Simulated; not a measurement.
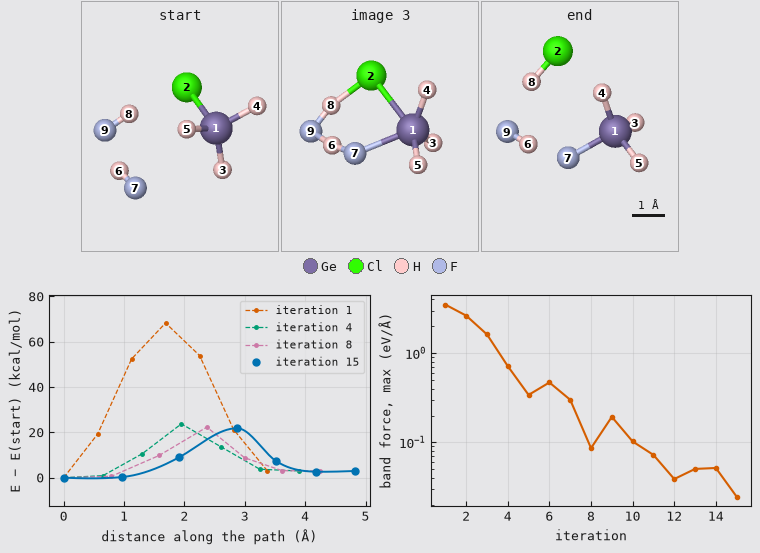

NEB run on GeH5ClF2. Images are numbered from 0 (start) to 6 (end). The plot follows the band through its iterations. Style: ball-and-stick. Shown at a tilt.

These are results of an electronic-structure code, RKS PBE0-D4/def2-SVP, not measurements.

Input file:
```yaml
crystal:
  periodic: [false, false, false]
  atoms:
    - {symbol: Ge, position_ang: [-0.896429, -1.230985, -0.043014]}
    - {symbol: Cl, position_ang: [0.235890, -0.619818, 1.739742]}
    - {symbol: H, position_ang: [0.143329, -1.580469, -1.101273]}
    - {symbol: H, position_ang: [-1.681310, -2.451429, 0.446704]}
    - {symbol: H, position_ang: [-1.795691, -0.050242, -0.391028]}
    - {symbol: H, position_ang: [0.915130, 1.643040, -0.872854]}
    - {symbol: F, position_ang: [0.485437, 1.256618, -1.609911]}
    - {symbol: H, position_ang: [1.129821, 1.135757, 1.139265]}
    - {symbol: F, position_ang: [1.463822, 1.897527, 0.692370]}
basis:
  gaussian: {orbitals: def2-SVP}
hamiltonian: {xc: pbe0, dispersion: d4}
neb:
  images: 5
  climbing: true
  max_iterations: 40
  initial_path: idpp
  final_atoms:
    - {symbol: Ge, position_ang: [-0.987834, -0.883896, -0.789128]}
    - {symbol: Cl, position_ang: [1.367508, -0.514860, 2.172544]}
    - {symbol: H, position_ang: [0.254657, -1.767291, -0.864582]}
    - {symbol: H, position_ang: [-1.686478, -0.877475, 0.567966]}
    - {symbol: H, position_ang: [-1.942158, -1.059592, -1.973106]}
    - {symbol: H, position_ang: [0.642204, 1.652290, -0.156432]}
    - {symbol: F, position_ang: [-0.385860, 0.776192, -1.004576]}
    - {symbol: H, position_ang: [1.476503, 0.644421, 1.599840]}
    - {symbol: F, position_ang: [1.261457, 2.030211, 0.447472]}
```

Launched with:
```bash
dft run in.yaml --threads 8 --pin off --events-out ev --progress --plain --max-ram 19148MiB
```

**How did the profile develop, and is the result final?**

The run is converged, with reservations. The band converged in 15 iterations. The largest component of the band force went from 3.5 to 0.025 eV/Å. The climbing image converged on the top of the path. The largest force component is 0.15 eV/Å at the start and 0.26 eV/Å at the end; unless such forces sit on atoms held in place, that end is no minimum, and the barrier measured from it can be far off. The first iteration put the highest image at 68.3 kcal/mol. Forward barrier 21.8 kcal/mol, backward barrier 18.9 kcal/mol, with image 3 at the top; the reaction energy is +3.0 kcal/mol.

The run took 81 s on 8 threads of Arm Neoverse V2, on a shared host.
